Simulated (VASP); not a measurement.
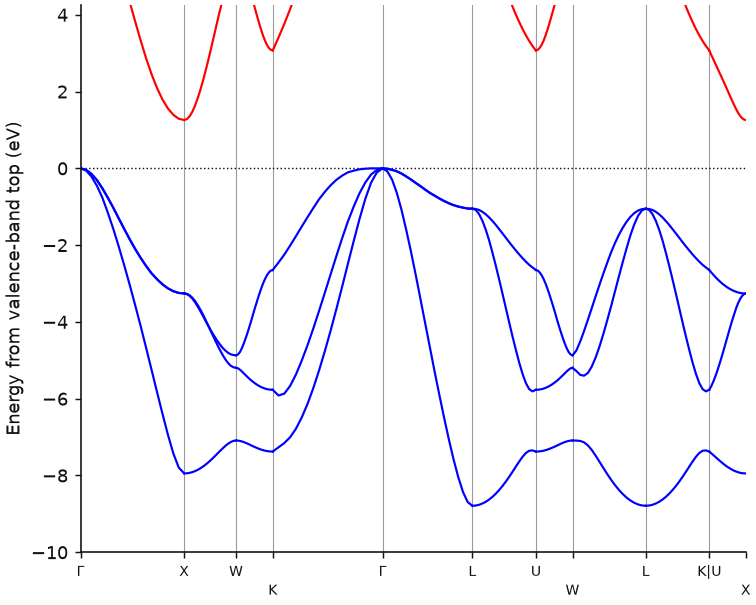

Band structure. Energies are counted from the top of the valence band.

Question: What lattice type does the k path imply?

Answer: A face-centred cubic lattice: the path Γ–X–W–K–Γ–L–U–W–L–K|U–X runs through the special points of its Brillouin zone.

Structure: zincblende SiC, space group F-43m (No. 216), 2 atoms in the cell; cubic a = 4.302 Å.

VASP 6.6.1; LDA, VASP PAW LDA potentials, recommended, no spin polarisation, no spin-orbit coupling, 5×5×5 k mesh, 300 eV cutoff, Gaussian smearing of 0.02 eV.

Question: Metal, semiconductor or insulator, and what is the gap?

Answer: The bands leave a gap. The gap along this path is 1.26 eV and indirect, from the valence-band top at Γ to the conduction-band bottom at X; the smallest direct gap is 4.51 eV, at X.

Question: What are the direct gaps at U, X and K?

Answer: The direct gaps are 5.72 eV at U, 4.51 eV at X and 5.72 eV at K.

Question: How many bands meet at the valence-band top?

Answer: Three bands meet at the valence-band top at Γ: it is triply degenerate (spin aside).

The k mesh is coarse (spacing up to 0.51 Å⁻¹), so the values aren't converged.

Timing: the LDA band structure behind this (2 atoms in its input) took 10 s of wall time on one MPI rank of Intel Xeon Platinum 8259CL (Skylake/Cascade Lake). Launch command: `mpirun -np 1 vasp_std > vasp.out`. The host was shared with other jobs, which can slow a run.
